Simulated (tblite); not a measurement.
## Single-point calculation, with input and output: GeBH5SO

The run: single-point calculation of GeBH5SO. Method and program: GFN2-xTB, U-SCC, GBSA solvent thf (tblite 0.8.0).

The geometry: force field.

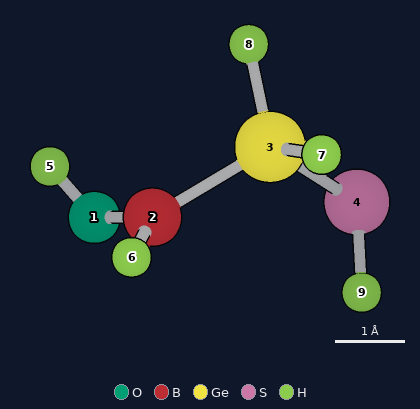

The structure as given in the input (ball-and-stick view, seen at a tilt; atoms are numbered from 1 in the order of the input). Sticks mark near contacts. Bond lengths as drawn: B–Ge 2.01 Å, B–H 1.20 Å, B–O 1.41 Å, Ge–H 1.55 to 1.61 Å, Ge–S 2.13 Å, H–O 0.99 Å and H–S 1.44 Å.

Input (job.py)
```python
"""GFN2-xTB single point with ASE"""
import json
import numpy as np
from ase import Atom, Atoms
from tblite.ase import TBLite
from ase.units import kJ, mol as mol_
from ase.units import Debye

system = Atoms([
    Atom("O", (-0.741600, 1.192700, -1.487600)),
    Atom("B", (0.250700, 0.977000, -0.513600)),
    Atom("Ge", (0.378700, -0.842300, 0.322500)),
    Atom("S", (-1.405100, -1.316600, 1.392400)),
    Atom("H", (-0.371600, 1.002800, -2.386300)),
    Atom("H", (1.001600, 1.856500, -0.205000)),
    Atom("H", (1.612800, -0.840600, 1.351600)),
    Atom("H", (0.711800, -1.886100, -0.771100)),
    Atom("H", (-1.348800, -0.189700, 2.280000)),
])
start = system.get_positions()

system.calc = TBLite(method="GFN2-xTB", spin_polarization=1.0, solvation=("gbsa", "thf"))
print(f"Energy: {system.get_potential_energy() / (kJ / mol_):.6f} kJ/mol")
print(f"Dipole: {np.linalg.norm(system.get_dipole_moment()) / Debye:.4f} D")
print("Charges:", np.round(system.get_charges(), 4))
json.dump(dict(energy=system.get_potential_energy(), forces=system.get_forces().tolist(), dipole=system.get_dipole_moment().tolist(), charges=system.get_charges().tolist(),
               symbols=system.get_chemical_symbols(), start=start.tolist(), final=system.positions.tolist()), open("results.json", "w"))
```

Hardware: 1 thread of Arm Neoverse V2, 24 GiB of memory available, shared host.

Launched with:
```bash
python job.py
```

Log
```
------------------------------------------------------------
  cycle        total energy    energy error   density error
------------------------------------------------------------
      1     -12.89145074515  -1.2940716E+01   2.3880371E-01
      2     -13.01413355570  -1.2268281E-01   1.8378572E-01
      3     -13.03427345038  -2.0139895E-02   8.7283432E-02
      4     -12.99641412923   3.7859321E-02   1.0693779E-01
      5     -13.04699558499  -5.0581456E-02   4.5361809E-02
      6     -13.05164688797  -4.6513030E-03   9.7722894E-03
      7     -13.05214933671  -5.0244874E-04   1.0302142E-02
      8     -13.05234652238  -1.9718567E-04   3.6827502E-03
      9     -13.05239981696  -5.3294579E-05   7.8266343E-04
     10     -13.05240183036  -2.0133977E-06   3.8008286E-04
     11     -13.05240153459   2.9576987E-07   2.8829548E-04
     12     -13.05240194180  -4.0721022E-07   2.0218081E-05
     13     -13.05240194242  -6.2275340E-10   8.1527756E-06
------------------------------------------------------------

 total:                                   0.005 sec
Energy: -34269.076585 kJ/mol
Dipole: 3.5210 D
Charges: [-0.5331  0.3583  0.1312 -0.2834  0.4063 -0.1351 -0.1027 -0.0428  0.2011]
```

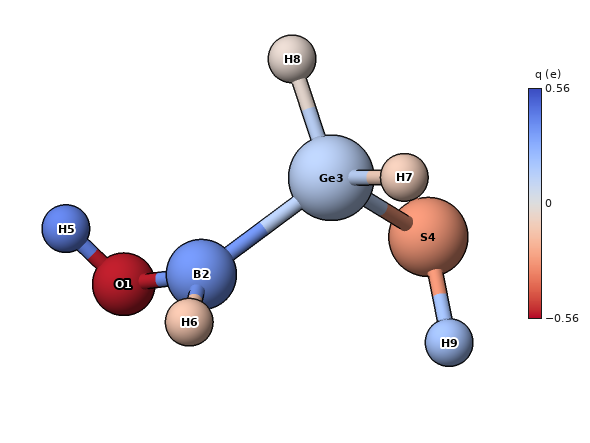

Mulliken charges, as the colour of each atom (ball-and-stick view, seen at a tilt; atoms are numbered from 1 in the order of the input). By element: O −0.53, B +0.36, Ge +0.13, S −0.28 and H −0.14 to +0.41 e.

Summary

| quantity | value |
| --- | --- |
| outcome | converged |
| total energy | −13.052402 hartree |
| largest force | 2.248 eV/Å |
| dipole moment | 3.52 D |
| peak memory | 0.12 GiB |

Timing: the tblite run behind this (9 atoms in its input) took 0.14 s (wall time) on one thread of Arm Neoverse V2. The machine was shared with other jobs.
